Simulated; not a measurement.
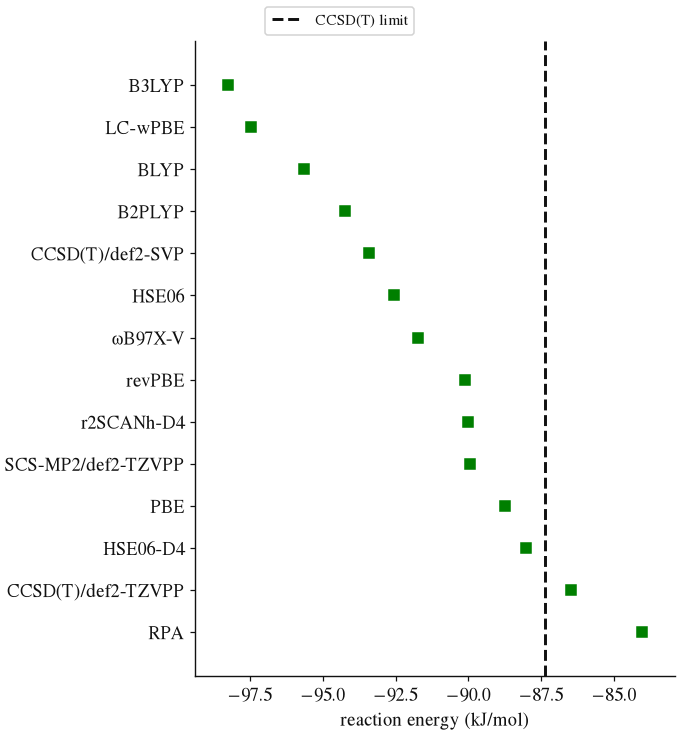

Electronic reaction energy of CH₇BN₂S (NBC(N)S) + NH₃ (N) → BN₂H₅ (NBN) + CH₅NS (NCS) (SMILES in brackets) at several levels (functionals in def2-TZVPP unless a basis is named), isolated molecules at PBE0-D4 triple-zeta geometries, minima by their frequencies, no zero-point or thermal terms. The line is frozen-core CCSD(T) at the basis limit (MP2 extrapolated from triple and quadruple zeta, plus CCSD(T) less MP2 in a smaller set). B2PLYP and RPA hold a correlation term that converges slowly with the basis, so part of the distance to the limit is basis error. No dispersion term is added to B3LYP, LC-wPBE, BLYP, B2PLYP, HSE06, revPBE and PBE. The distance of CCSD(T)/def2-SVP, SCS-MP2/def2-TZVPP and CCSD(T)/def2-TZVPP to the limit includes basis error.

What range do the values span, the line included?

Answer. From −98.2 kJ/mol (B3LYP) to −84.0 kJ/mol (RPA).

Which level comes closest to the line (CCSD(T) limit), and which misses most?

Answer. Closest HSE06-D4 (−88.0 kJ/mol), against −87.4 kJ/mol; farthest B3LYP (−98.2 kJ/mol).

Known limits of this run: one conformer of each flexible molecule.
